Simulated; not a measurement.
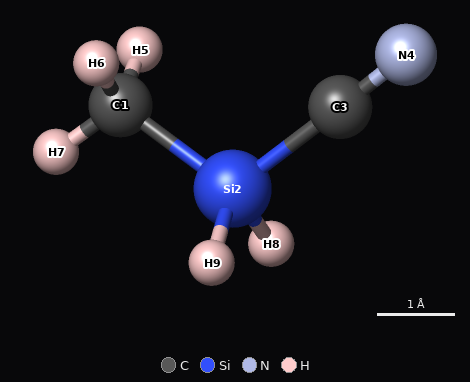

*The structure as given in the input (ball-and-stick view, seen at a tilt; atoms are numbered from 1 in the order of the input).*

**Run report: C2H5NSi (charge +1), geometry relaxation**

C2H5NSi, charge +1, multiplicity 2, computed with wB97X-V/def2-SVP, UKS.

The geometry comes from this level: PBE0-D4/def2-TZVP. Figures and captions count atoms from 1; the log counts them from 0 in places.

### Log
```
The last accepted step is kept in runs//last_step.txt (removed where the run ends without a failure and the disk answers)
Functional definition: wB97X-V
  name "wB97X-V"
  parameter omega = 0.3/bohr
  parameter cx = 0.167
  parameter cx1 = 0.603
  parameter cx2 = 1.194
  parameter css0 = 0.556
  parameter css1 = -0.257
  parameter cos0 = 1.219
  parameter cos1 = -1.850
  parameter b = 6.0
  parameter c = 0.01
  exchange = spin_sum(e_x_unif_sr(omega)*poly(b97_u_x, 1 - cx, cx1, cx2)) + cx*exact_x_sr(omega) + exact_x_lr(omega)
  correlation = spin_sum(e_c_pw_same_spin*poly(b97_u_same, css0, css1))
      + integral(e_c_pw_opposite_spin*poly(b97_u_opposite, cos0, cos1)) + vv10(b, c)
936 factors; integrals over basis functions are off by at most 3.6e-4 eV
314 factors; integrals over basis functions are off by at most 1.2e-6 eV
mean field evaluation 1: about -11494.2137 eV, gradient 4.1e1 eV
mean field evaluation 2: about -11481.8108 eV, gradient 6.2e1 eV
mean field evaluation 4: about -11502.5438 eV, gradient 6.8e0 eV
mean field evaluation 8: about -11503.1157 eV, gradient 1.0e0 eV
mean field evaluation 16: about -11503.2162 eV, gradient 7.0e-3 eV
mean field evaluation 32: about -11503.2924 eV, gradient 2.3e-1 eV
mean field evaluation 64: about -11502.5113 eV, gradient 5.8e0 eV
mean field -11503.36146770 eV, -422.7407366797 hartree, gradient 6.4e-6 eV, S^2 0.771531; 6 other end points of the search recorded, 0 dependent functions left out
the calculation of the forces begins
reference -11503.36146623 eV, -422.7407366254 hartree; 19, 18 occupied and 66, 67 virtual orbitals, 936 factors
relax step   1: F+E_penalty+E_count = -11503.36146770 eV  Δ(F+E_penalty+E_count) = +0.000e0 eV  max|allowed force component| = 3.942e0 eV/Å  Δτ_max = 0.0000 Å  (206 SCF iters, accepted)
these checks for a lower state are left out or cut short: starts, cluster_reference, orbital_swaps, neighbouring_geometries, increment
936 factors; integrals over basis functions are off by at most 3.9e-4 eV
314 factors; integrals over basis functions are off by at most 1.3e-6 eV
mean field -11503.76383635 eV, -422.7555234546 hartree, gradient 1.3e-5 eV, S^2 0.772111; 0 other end points of the search recorded, 0 dependent functions left out
the calculation of the forces begins
reference -11503.76383488 eV, -422.7555234008 hartree; 19, 18 occupied and 66, 67 virtual orbitals, 936 factors
relax step   2: F+E_penalty+E_count = -11503.76383635 eV  Δ(F+E_penalty+E_count) = -4.024e-1 eV  max|allowed force component| = 2.258e0 eV/Å  Δτ_max = 0.1397 Å  (61 SCF iters, accepted)
these checks for a lower state are left out or cut short: starts, cluster_reference, orbital_swaps, neighbouring_geometries, increment
936 factors; integrals over basis functions are off by at most 4.7e-4 eV
314 factors; integrals over basis functions are off by at most 1.4e-6 eV
mean field -11504.05310786 eV, -422.7661539868 hartree, gradient 2.4e-5 eV, S^2 0.761390; 0 other end points of the search recorded, 0 dependent functions left out
the calculation of the forces begins
reference -11504.05310645 eV, -422.7661539346 hartree; 19, 18 occupied and 66, 67 virtual orbitals, 936 factors
relax step   3: F+E_penalty+E_count = -11504.05310786 eV  Δ(F+E_penalty+E_count) = -2.893e-1 eV  max|allowed force component| = 4.548e0 eV/Å  Δτ_max = 0.1916 Å  (49 SCF iters, accepted)
these checks for a lower state are left out or cut short: starts, cluster_reference, orbital_swaps, neighbouring_geometries, increment
936 factors; integrals over basis functions are off by at most 4.4e-4 eV
314 factors; integrals over basis functions are off by at most 1.4e-6 eV
mean field -11504.18409228 eV, -422.7709675753 hartree, gradient 2.4e-5 eV, S^2 0.758961; 0 other end points of the search recorded, 0 dependent functions left out
the calculation of the forces begins
reference -11504.18409086 eV, -422.7709675232 hartree; 19, 18 occupied and 66, 67 virtual orbitals, 936 factors
relax step   4: F+E_penalty+E_count = -11504.18409228 eV  Δ(F+E_penalty+E_count) = -1.310e-1 eV  max|allowed force component| = 2.076e0 eV/Å  Δτ_max = 0.0443 Å  (44 SCF iters, accepted)
these checks for a lower state are left out or cut short: starts, cluster_reference, orbital_swaps, neighbouring_geometries, increment
936 factors; integrals over basis functions are off by at most 4.2e-4 eV
314 factors; integrals over basis functions are off by at most 1.4e-6 eV
mean field evaluation 96: about -11504.2149 eV, gradient 1.1e-5 eV
mean field -11504.21492876 eV, -422.7721007951 hartree, gradient 1.1e-5 eV, S^2 0.756637; 0 other end points of the search recorded, 0 dependent functions left out
the calculation of the forces begins
reference -11504.21492737 eV, -422.7721007441 hartree; 19, 18 occupied and 66, 67 virtual orbitals, 936 factors
relax step   5: F+E_penalty+E_count = -11504.21492876 eV  Δ(F+E_penalty+E_count) = -3.084e-2 eV  max|allowed force component| = 3.836e-1 eV/Å  Δτ_max = 0.0769 Å  (41 SCF iters, accepted)
these checks for a lower state are left out or cut short: starts, cluster_reference, orbital_swaps, neighbouring_geometries, increment
936 factors; integrals over basis functions are off by at most 4.2e-4 eV
314 factors; integrals over basis functions are off by at most 1.4e-6 eV
mean field -11504.23219195 eV, -422.7727352056 hartree, gradient 2.5e-5 eV, S^2 0.757123; 0 other end points of the search recorded, 0 dependent functions left out
the calculation of the forces begins
reference -11504.23219056 eV, -422.7727351543 hartree; 19, 18 occupied and 66, 67 virtual orbitals, 936 factors
relax step   6: F+E_penalty+E_count = -11504.23219195 eV  Δ(F+E_penalty+E_count) = -1.726e-2 eV  max|allowed force component| = 2.656e-1 eV/Å  Δτ_max = 0.0468 Å  (41 SCF iters, accepted)
these checks for a lower state are left out or cut short: starts, cluster_reference, orbital_swaps, neighbouring_geometries, increment
936 factors; integrals over basis functions are off by at most 4.2e-4 eV
314 factors; integrals over basis functions are off by at most 1.4e-6 eV
mean field -11504.23304750 eV, -422.7727666462 hartree, gradient 2.1e-5 eV, S^2 0.756939; 0 other end points of the search recorded, 0 dependent functions left out
the calculation of the forces begins
reference -11504.23304610 eV, -422.7727665948 hartree; 19, 18 occupied and 66, 67 virtual orbitals, 936 factors
relax step   7: F+E_penalty+E_count = -11504.23304750 eV  Δ(F+E_penalty+E_count) = -8.555e-4 eV  max|allowed force component| = 6.218e-2 eV/Å  Δτ_max = 0.0091 Å  (40 SCF iters, accepted)
these checks for a lower state are left out or cut short: starts, cluster_reference, orbital_swaps, neighbouring_geometries, increment
936 factors; integrals over basis functions are off by at most 4.2e-4 eV
314 factors; integrals over basis functions are off by at most 1.4e-6 eV
mean field -11504.23315934 eV, -422.7727707564 hartree, gradient 1.5e-5 eV, S^2 0.756818; 0 other end points of the search recorded, 0 dependent functions left out
the calculation of the forces begins
reference -11504.23315794 eV, -422.7727707051 hartree; 19, 18 occupied and 66, 67 virtual orbitals, 936 factors
relax step   8: F+E_penalty+E_count = -11504.23315934 eV  Δ(F+E_penalty+E_count) = -1.118e-4 eV  max|allowed force component| = 2.256e-2 eV/Å  Δτ_max = 0.0068 Å  (38 SCF iters, accepted)
these checks for a lower state are left out or cut short: starts, cluster_reference, orbital_swaps, neighbouring_geometries, increment
936 factors; integrals over basis functions are off by at most 4.2e-4 eV
314 factors; integrals over basis functions are off by at most 1.4e-6 eV
mean field -11504.23321660 eV, -422.7727728605 hartree, gradient 1.5e-5 eV, S^2 0.756868; 0 other end points of the search recorded, 0 dependent functions left out
the calculation of the forces begins
reference -11504.23321520 eV, -422.7727728092 hartree; 19, 18 occupied and 66, 67 virtual orbitals, 936 factors
relax step   9: F+E_penalty+E_count = -11504.23321660 eV  Δ(F+E_penalty+E_count) = -5.726e-5 eV  max|allowed force component| = 5.314e-3 eV/Å  Δτ_max = 0.0042 Å  (39 SCF iters, accepted)
936 factors; integrals over basis functions are off by at most 4.2e-4 eV
314 factors; integrals over basis functions are off by at most 1.4e-6 eV
mean field evaluation 128: about -11504.1801 eV, gradient 1.8e0 eV
```

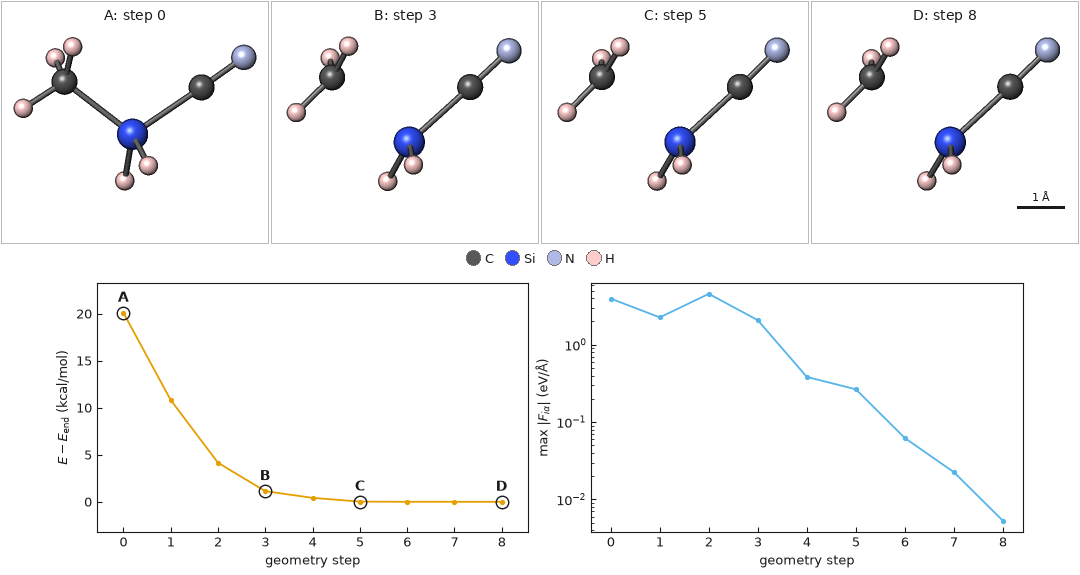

*Frames of the relaxation (ball-and-stick view, seen at a tilt) above the curves, on which the letters mark them (the first geometry is step 0 here and step 1 in the log).*

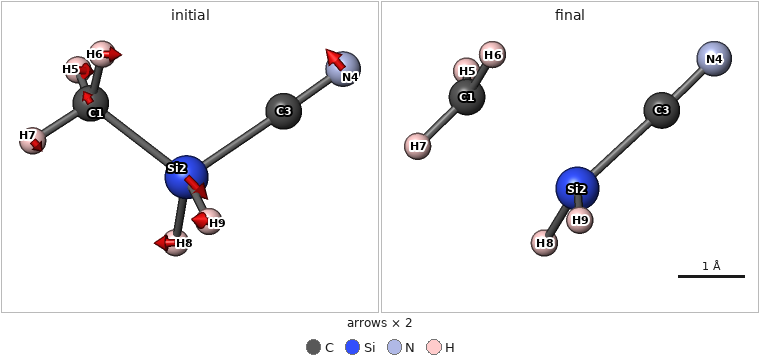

*Before (left) and after (right) the relaxation, at one scale (ball-and-stick view, seen at a tilt). The red arrows give the displacements, magnified 2 times.*

Si2 moves most after the best rigid fit: 0.24 Å. Largest moves by element: Si 0.24 Å, N 0.21 Å, H 0.18 Å, C 0.11 Å. Among the contacts that change: C1–Si2 1.859 → 2.202 Å, Si2–C3 1.855 → 1.816 Å, C3–N4 1.152 → 1.162 Å, C1–H5 1.092 → 1.101 Å. Among the angles that change: H8–Si2–H9 110.0° → 122.1°, C3–Si2–H8 106.1° → 115.5°, H5–C1–H6 108.4° → 117.8°. Over 8 geometry steps the energy falls by 20.1 kcal/mol. The largest force component goes from 3.9 to 0.0053 eV/Å. (Atoms are counted from 1 in the order of the input.)

```
mean field -11504.23321660 eV, -422.7727728605 hartree, gradient 1.5e-5 eV, S^2 0.756868; 1 other end points of the search recorded, 0 dependent functions left out
the calculation of the forces begins
reference -11504.23321520 eV, -422.7727728092 hartree; 19, 18 occupied and 66, 67 virtual orbitals, 936 factors
Total energy: -11504.23321520 eV, -422.7727728092 hartree
Atom 0 at    -0.661309     1.017099    -0.569216 Å, force     0.005098     0.000717    -0.002438 eV/Å
Atom 1 at    -0.113816    -0.747407     0.629136 Å, force    -0.002131    -0.001179     0.001719 eV/Å
Atom 2 at     1.622791    -0.886801     0.116468 Å, force     0.005314     0.003089    -0.004339 eV/Å
Atom 3 at     2.729234    -0.947325    -0.232551 Å, force    -0.004903    -0.002133     0.003462 eV/Å
Atom 4 at    -0.457973     0.618530    -1.574806 Å, force    -0.004021    -0.002034     0.000154 eV/Å
Atom 5 at     0.052009     1.743692    -0.151310 Å, force    -0.002664     0.000548     0.003457 eV/Å
Atom 6 at    -1.709970     1.069846    -0.235184 Å, force     0.001169     0.000342    -0.000747 eV/Å
Atom 7 at    -1.036121    -1.727910     0.024864 Å, force     0.001602     0.001494     0.000808 eV/Å
Atom 8 at    -0.336546    -0.186024     1.975398 Å, force     0.000535    -0.000843    -0.002076 eV/Å
Dipole moment:    -1.192835     0.380982     0.126685 e Å
```

### Trajectory as extended XYZ (Å, eV, eV/Å), 9 frames, from step=1 to step=9
```
9
Properties=species:S:1:pos:R:3:forces:R:3 step=1 energy=-11503.36147
C    -0.6720    0.9311   -0.4975   -0.5900   2.3579  -1.6486
Si   -0.1468   -0.5546    0.4883    0.6688  -2.2030   1.4998
C     1.6383   -0.9101    0.1298   -3.9424   0.9711   0.6446
N     2.7473   -1.1124   -0.1076    3.6620  -0.6922  -0.7647
H    -0.5541    0.7461   -1.5668    0.2215  -0.6100  -0.3510
H    -0.0728    1.8034   -0.2298    0.5288   0.0686   0.5071
H    -1.7219    1.1604   -0.3009   -0.4854  -0.4455   0.5271
H    -0.8933   -1.7794    0.1170   -0.1413   0.0342  -0.5129
H    -0.2364   -0.3308    1.9503    0.0780   0.5188   0.0985
9
Properties=species:S:1:pos:R:3:forces:R:3 step=2 energy=-11503.76384
C    -0.6552    0.9280   -0.5009   -0.5145   2.2575  -1.5985
Si   -0.1791   -0.6021    0.5373    0.9907  -2.0936   1.3004
C     1.6006   -0.8815    0.1205    0.9900   0.0297  -0.3786
N     2.7415   -1.0491   -0.1557   -1.4062   0.2063   0.3408
H    -0.5052    0.6600   -1.5627    0.0980  -0.2641   0.1513
H    -0.0053    1.7594   -0.1724    0.1062  -0.2437   0.1764
H    -1.7188    1.0995   -0.2541   -0.0379  -0.3389   0.2818
H    -0.9514   -1.7662   -0.0090   -0.0360   0.3937   0.0794
H    -0.2387   -0.1942    1.9798   -0.1904   0.0531  -0.3529
9
Properties=species:S:1:pos:R:3:forces:R:3 step=3 energy=-11504.05311
C    -0.6367    1.0122   -0.5740   -0.3300   0.1699  -0.0203
Si   -0.1386   -0.7558    0.6442   -0.7399  -0.0254   0.2902
C     1.5801   -0.8691    0.1177    4.5476  -0.3661  -1.3407
N     2.7269   -0.9422   -0.2355   -4.1570   0.2908   1.2600
H    -0.4478    0.6203   -1.6078   -0.0895   0.2813   0.6570
H     0.0741    1.7709   -0.1530   -0.4343  -0.4810  -0.3077
H    -1.7078    1.0400   -0.2116    0.8228   0.0028  -0.2973
H    -1.0496   -1.7749   -0.0272    0.4192   0.5707   0.5204
H    -0.3121   -0.1480    2.0300   -0.0391  -0.4430  -0.7617
9
Properties=species:S:1:pos:R:3:forces:R:3 step=4 energy=-11504.18409
C    -0.6573    1.0120   -0.5665   -0.2738   0.3677  -0.1942
Si   -0.1305   -0.7328    0.6234    0.0791  -0.2969   0.2089
C     1.6175   -0.8903    0.1211    1.8832  -0.1020  -0.5945
N     2.7462   -0.9766   -0.2153   -2.0759   0.1643   0.6144
H    -0.4717    0.6439   -1.5966    0.0014   0.0138   0.3054
H     0.0414    1.7751   -0.1660   -0.1272  -0.2710  -0.0553
H    -1.7200    1.0729   -0.2334    0.3888  -0.1000  -0.0605
H    -1.0267   -1.7650    0.0091    0.1726   0.3565   0.1973
H    -0.3105   -0.1855    2.0069   -0.0483  -0.1322  -0.4214
9
Properties=species:S:1:pos:R:3:forces:R:3 step=5 energy=-11504.21493
C    -0.6475    1.0126   -0.5707    0.2978  -0.1734   0.0324
Si   -0.1147   -0.7734    0.6500    0.2161   0.3271  -0.3393
C     1.6240   -0.8805    0.1113   -0.3485  -0.0684   0.1795
N     2.7251   -0.9206   -0.2518    0.1671   0.0012  -0.0610
H    -0.4501    0.6158   -1.5736    0.0156  -0.0091  -0.1178
H     0.0600    1.7388   -0.1530    0.0638   0.0976   0.0176
H    -1.6782    1.0299   -0.2142   -0.3836   0.0654   0.0856
H    -1.0617   -1.6985    0.0257   -0.0685  -0.2406  -0.0512
H    -0.3686   -0.1705    1.9592    0.0401   0.0002   0.2542
9
Properties=species:S:1:pos:R:3:forces:R:3 step=6 energy=-11504.23219
C    -0.6578    1.0187   -0.5718    0.0111  -0.0333   0.0225
Si   -0.1166   -0.7426    0.6263   -0.1207  -0.0445   0.0780
C     1.6143   -0.8824    0.1162    0.2656  -0.0082  -0.0886
N     2.7219   -0.9442   -0.2321   -0.1126   0.0040   0.0372
H    -0.4555    0.6188   -1.5763   -0.0020   0.0048  -0.0258
H     0.0552    1.7440   -0.1530    0.0073   0.0251   0.0001
H    -1.7043    1.0643   -0.2322   -0.0295   0.0163  -0.0025
H    -1.0339   -1.7317    0.0283   -0.0096   0.0180  -0.0104
H    -0.3351   -0.1912    1.9774   -0.0097   0.0178  -0.0105
9
Properties=species:S:1:pos:R:3:forces:R:3 step=7 energy=-11504.23305
C    -0.6586    1.0163   -0.5696   -0.0206   0.0245  -0.0119
Si   -0.1152   -0.7499    0.6316    0.0153   0.0061  -0.0104
C     1.6221   -0.8859    0.1161    0.0347  -0.0019  -0.0109
N     2.7288   -0.9450   -0.2339   -0.0622   0.0021   0.0206
H    -0.4579    0.6218   -1.5772    0.0044  -0.0152   0.0044
H     0.0525    1.7465   -0.1545    0.0069  -0.0097   0.0113
H    -1.7077    1.0704   -0.2359    0.0092  -0.0118   0.0060
H    -1.0376   -1.7313    0.0277    0.0087   0.0085   0.0026
H    -0.3381   -0.1893    1.9786    0.0036  -0.0026  -0.0115
9
Properties=species:S:1:pos:R:3:forces:R:3 step=8 energy=-11504.23316
C    -0.6639    1.0193   -0.5700    0.0226  -0.0198   0.0073
Si   -0.1123   -0.7473    0.6286   -0.0034   0.0014  -0.0004
C     1.6248   -0.8892    0.1175   -0.0027   0.0098  -0.0065
N     2.7313   -0.9506   -0.2310   -0.0043  -0.0033   0.0041
H    -0.4590    0.6199   -1.5750   -0.0108   0.0003   0.0010
H     0.0502    1.7450   -0.1516   -0.0092   0.0027   0.0041
H    -1.7123    1.0701   -0.2350    0.0035   0.0049  -0.0052
H    -1.0351   -1.7276    0.0245    0.0032   0.0042   0.0006
H    -0.3354   -0.1857    1.9749    0.0012  -0.0002  -0.0049
9
Properties=species:S:1:pos:R:3:forces:R:3 step=9 energy=-11504.23322
C    -0.6613    1.0171   -0.5692    0.0051   0.0007  -0.0024
Si   -0.1138   -0.7474    0.6291   -0.0021  -0.0012   0.0017
C     1.6228   -0.8868    0.1165    0.0053   0.0031  -0.0043
N     2.7292   -0.9473   -0.2326   -0.0049  -0.0021   0.0035
H    -0.4580    0.6185   -1.5748   -0.0040  -0.0020   0.0002
H     0.0520    1.7437   -0.1513   -0.0027   0.0005   0.0035
H    -1.7100    1.0698   -0.2352    0.0012   0.0003  -0.0007
H    -1.0361   -1.7279    0.0249    0.0016   0.0015   0.0008
H    -0.3365   -0.1860    1.9754    0.0005  -0.0008  -0.0021
```

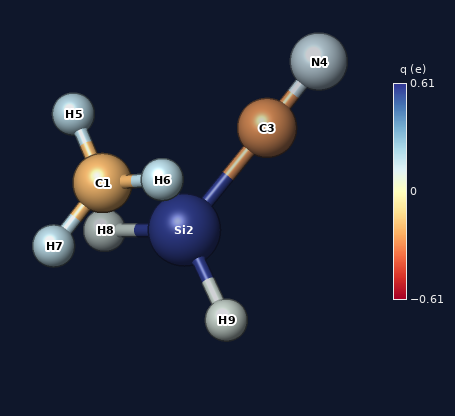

*Mulliken charges, as the colour of each atom (ball-and-stick view, seen at a tilt; atoms are numbered from 1 in the order of the input).*

By element: C −0.27 to −0.20, Si +0.58, N +0.14 and H +0.09 to +0.19 e.

This output came from the following input.

### Input file
```yaml
crystal:
  periodic: [false, false, false]
  atoms:
    - symbol: C
      position_ang: [-0.672000, 0.931100, -0.497500]
    - symbol: Si
      position_ang: [-0.146800, -0.554600, 0.488300]
    - symbol: C
      position_ang: [1.638300, -0.910100, 0.129800]
    - symbol: N
      position_ang: [2.747300, -1.112400, -0.107600]
    - symbol: H
      position_ang: [-0.554100, 0.746100, -1.566800]
    - symbol: H
      position_ang: [-0.072800, 1.803400, -0.229800]
    - symbol: H
      position_ang: [-1.721900, 1.160400, -0.300900]
    - symbol: H
      position_ang: [-0.893300, -1.779400, 0.117000]
    - symbol: H
      position_ang: [-0.236400, -0.330800, 1.950300]
basis:
  gaussian: {orbitals: def2-SVP}
total_charge: 1
magnetization: {spin_polarized: true, initial_magnetization: 1}
hamiltonian: {xc: {name: wB97X-V}}
relax: {}
```

Launched with:
```bash
dft run run.yaml --threads 1 --pin off --max-ram 3480MiB --events-out events.jsonl --progress --plain --runs-dir runs
```

### Key numbers

| quantity | value |
| --- | --- |
| outcome | converged |
| total energy | −422.772773 hartree |
| basis functions | 85 |
| largest force | 0.008 eV/Å |
| ⟨S²⟩ | 0.757 |
| SCF solution under orbital rotations | stable |
| hardware | 1 thread of Arm Neoverse V2, 24 GiB of memory available, shared host |
| wall time | 2.7 min |
| peak memory | 0.34 GiB |
